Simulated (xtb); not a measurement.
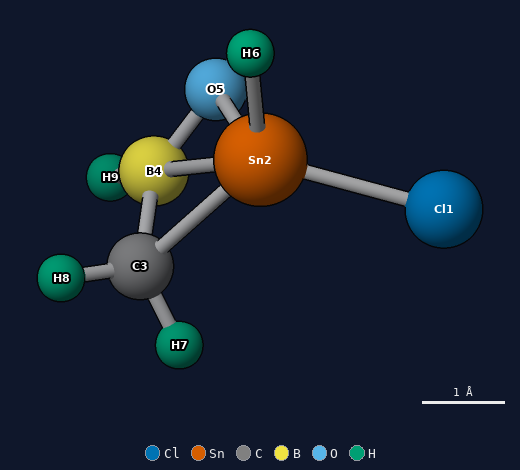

The structure as given in the input (ball-and-stick view, seen at a tilt; atoms are numbered from 1 in the order of the input). Sticks mark near contacts.

CH₄BClOSn: frequency calculation (part 1 of 2)

The run: frequency calculation of CH₄BClOSn. Method and program: GFN2-xTB (xtb 6.7.1).

The geometry was optimised with GFN2-xTB.

Log
```
* xtb version 6.7.1
   ID    Z sym.   atoms
    1   17 Cl     1
    2   50 Sn     2
    3    6 C      3
    4    5 B      4
    5    8 O      5
    6    1 H      6-9

           -------------------------------------------------
          |                Calculation Setup                |
           -------------------------------------------------

          program call               : xtb mol.xyz --hess --input input.inp
          coordinate file            : mol.xyz
          omp threads                :                     1

molecular fragmentation (1/2 indicates fragments):
111112111
# atoms in fragment 1/2:     8     1
 fragment masses (1/2) :      196.01        1.01
CMA distance (Bohr)    :   4.321
constraining FC (au)   :  0.0500

           -------------------------------------------------
          |                 G F N 2 - x T B                 |
           -------------------------------------------------

      * Hamiltonian:
        H0-scaling (s, p, d)           1.850000    2.230000    2.230000
        zeta-weighting                 0.500000
      * Dispersion:
        s8                             2.700000
        a1                             0.520000
        a2                             5.000000
        s9                             5.000000
      * Repulsion:
        kExp                           1.500000    1.000000
        rExp                           1.000000
      * Coulomb:
        alpha                          2.000000
        third order                    shell-resolved
        anisotropic                    true
        a3                             3.000000
        a5                             4.000000
        cn-shift                       1.200000
        cn-exp                         4.000000
        max-rad                        5.000000

          ...................................................
          :                      SETUP                      :
          :.................................................:
          :  # basis functions                  36          :
          :  # atomic orbitals                  34          :
          :  # shells                           16          :
          :  # electrons                        28          :
          :  max. iterations                   250          :
          :  Hamiltonian                  GFN2-xTB          :
          :  restarted?                      false          :
          :  GBSA solvation                  false          :
          :  PC potential                    false          :
          :  electronic temp.          300.0000000     K    :
          :  accuracy                    1.0000000          :
          :  -> integral cutoff          0.2500000E+02      :
          :  -> integral neglect         0.1000000E-07      :
          :  -> SCF convergence          0.1000000E-05 Eh   :
          :  -> wf. convergence          0.1000000E-03 e    :
          :  Broyden damping             0.4000000          :
          :  net charge                          0          :
          :  unpaired electrons                  0          :
          ...................................................

 iter      E             dE          RMSdq      gap      omega  full diag
   1    -15.3050073 -0.153050E+02  0.161E+01    1.64       0.0  T
   2    -14.9104558  0.394551E+00  0.212E+01    3.29       1.0  T
   3    -16.2006094 -0.129015E+01  0.827E+00    2.56       1.0  T
   4    -16.1542264  0.463829E-01  0.613E+00    1.72       1.0  T
   5    -16.2463589 -0.921325E-01  0.178E+00    1.92       1.0  T
   6    -16.2431226  0.323635E-02  0.135E+00    2.14       1.0  T
   7    -16.2504738 -0.735123E-02  0.595E-01    2.05       1.0  T
   8    -16.2507052 -0.231376E-03  0.364E-01    2.03       1.0  T
   9    -16.2508710 -0.165837E-03  0.135E-01    2.04       1.0  T
  10    -16.2509149 -0.438440E-04  0.677E-02    2.05       1.0  T
  11    -16.2509283 -0.134457E-04  0.218E-02    2.04       1.5  T
  12    -16.2509289 -0.585178E-06  0.254E-02    2.04       1.3  T
  13    -16.2509298 -0.886144E-06  0.938E-03    2.05       3.6  T
  14    -16.2509298  0.596139E-08  0.516E-03    2.04       6.5  T
  15    -16.2509299 -0.126074E-06  0.263E-03    2.04      12.7  T
  16    -16.2509299 -0.204832E-07  0.109E-03    2.04      30.5  T
  17    -16.2509299  0.508059E-09  0.114E-03    2.04      29.2  T
  18    -16.2509299 -0.257348E-08  0.513E-04    2.04      65.0  T
  19    -16.2509299 -0.110468E-08  0.188E-04    2.04     177.2  T

   *** convergence criteria satisfied after 19 iterations ***

         #    Occupation            Energy/Eh            Energy/eV
      -------------------------------------------------------------
         1        2.0000           -1.0496254             -28.5618
       ...           ...                  ...                  ...
         8        2.0000           -0.4693127             -12.7706
         9        2.0000           -0.4677212             -12.7273
        10        2.0000           -0.4538112             -12.3488
        11        2.0000           -0.4417690             -12.0211
        12        2.0000           -0.4381331             -11.9222
        13        2.0000           -0.4226743             -11.5016
        14        2.0000           -0.4012802             -10.9194 (HOMO)
        15                         -0.3261384              -8.8747 (LUMO)
        16                         -0.1934695              -5.2646
        17                         -0.1863595              -5.0711
        18                         -0.1486720              -4.0456
        19                         -0.1032703              -2.8101
       ...                                ...                  ...
        34                          0.6367767              17.3276
      -------------------------------------------------------------
                  HL-Gap            0.0751418 Eh            2.0447 eV
             Fermi-level           -0.3637093 Eh           -9.8970 eV

 SCC (total)                   0 d,  0 h,  0 min,  0.009 sec
 SCC setup                      ...        0 min,  0.000 sec (  1.315%)
 Dispersion                     ...        0 min,  0.000 sec (  0.473%)
 classical contributions        ...        0 min,  0.000 sec (  0.169%)
 integral evaluation            ...        0 min,  0.001 sec ( 12.133%)
 iterations                     ...        0 min,  0.006 sec ( 62.104%)
 molecular gradient             ...        0 min,  0.002 sec ( 22.586%)
 printout                       ...        0 min,  0.000 sec (  1.093%)

         :::::::::::::::::::::::::::::::::::::::::::::::::::::
         ::                     SUMMARY                     ::
         :::::::::::::::::::::::::::::::::::::::::::::::::::::
         :: total energy             -16.170637515227 Eh    ::
         :: gradient norm              0.000021588276 Eh/a0 ::
         :: HOMO-LUMO gap              2.044711266517 eV    ::
         ::.................................................::
         :: SCC energy               -16.250922033081 Eh    ::
         :: -> isotropic ES            0.045996863347 Eh    ::
         :: -> anisotropic ES         -0.000306747574 Eh    ::
         :: -> anisotropic XC          0.002050414773 Eh    ::
         :: -> dispersion             -0.005986482628 Eh    ::
         :: repulsion energy           0.080284517854 Eh    ::
         :: add. restraining           0.000000000000 Eh    ::
         :: total charge              -0.000000000000 e     ::
         :::::::::::::::::::::::::::::::::::::::::::::::::::::

           -------------------------------------------------
          |                Numerical Hessian                |
           -------------------------------------------------
step length          :   0.00500
SCC accuracy         :   0.30000
Hessian scale factor :   1.00000
frozen atoms in %    :   0.00000    0
RMS gradient         :   0.00002
estimated CPU  time      0.01 min

writing file <hessian>.

 projected vibrational frequencies (cm⁻¹)
eigval :       -0.00    -0.00    -0.00     0.00     0.00     0.00
eigval :       70.15    92.18   207.27   246.40   302.73   314.43
eigval :      343.90   400.87   512.28   582.76   699.24   767.73
eigval :      835.04   941.96   951.75  1082.49  1349.76  1364.77
eigval :     2570.16  2958.43  2992.53
           -------------------------------------------------
          |                Property Printout                |
           -------------------------------------------------

    * Orbital Energies and Occupations

         #    Occupation            Energy/Eh            Energy/eV
      -------------------------------------------------------------
         1        2.0000           -1.0496249             -28.5617
         2        2.0000           -0.8285188             -22.5451
         3        2.0000           -0.6519146             -17.7395
         4        2.0000           -0.6042719             -16.4431
         5        2.0000           -0.5272987             -14.3485
         6        2.0000           -0.5098893             -13.8748
         7        2.0000           -0.4987833             -13.5726
         8        2.0000           -0.4693125             -12.7706
         9        2.0000           -0.4677211             -12.7273
        10        2.0000           -0.4538106             -12.3488
        11        2.0000           -0.4417686             -12.0211
        12        2.0000           -0.4381327             -11.9222
        13        2.0000           -0.4226737             -11.5015
        14        2.0000           -0.4012801             -10.9194 (HOMO)
        15                         -0.3261379              -8.8747 (LUMO)
        16                         -0.1934678              -5.2645
        17                         -0.1863586              -5.0711
        18                         -0.1486703              -4.0455
        19                         -0.1032684              -2.8101
        20                         -0.0728487              -1.9823
        21                         -0.0217560              -0.5920
        22                          0.0219423               0.5971
        23                          0.0234841               0.6390
        24                          0.0269500               0.7333
        25                          0.0292164               0.7950
       ...                                ...                  ...
        34                          0.6367782              17.3276
      -------------------------------------------------------------
                  HL-Gap            0.0751423 Eh            2.0447 eV
             Fermi-level           -0.3637090 Eh           -9.8970 eV

     #   Z          covCN         q      C6AA      α(0)
     1  17 Cl       0.807    -0.167   104.286    15.622
     2  50 Sn       3.724     0.398   313.676    32.303
     3   6 C        3.573    -0.152    24.334     7.173
     4   5 B        3.161     0.338    16.360     6.746
     5   8 O        1.487    -0.462    22.248     6.360
     6   1 H        0.848    -0.013     3.315     2.853
     7   1 H        0.925     0.070     2.085     2.258
     8   1 H        0.925     0.061     2.185     2.311
     9   1 H        0.938    -0.073     4.691     3.386
```

The xtb run behind this (9 atoms in its input) took 0.38 s (wall time) on one thread of Intel Xeon at 2.7 GHz. Command: `xtb mol.xyz --hess --input input.inp | tee run.log`. The host was shared with other jobs, which can slow a run.
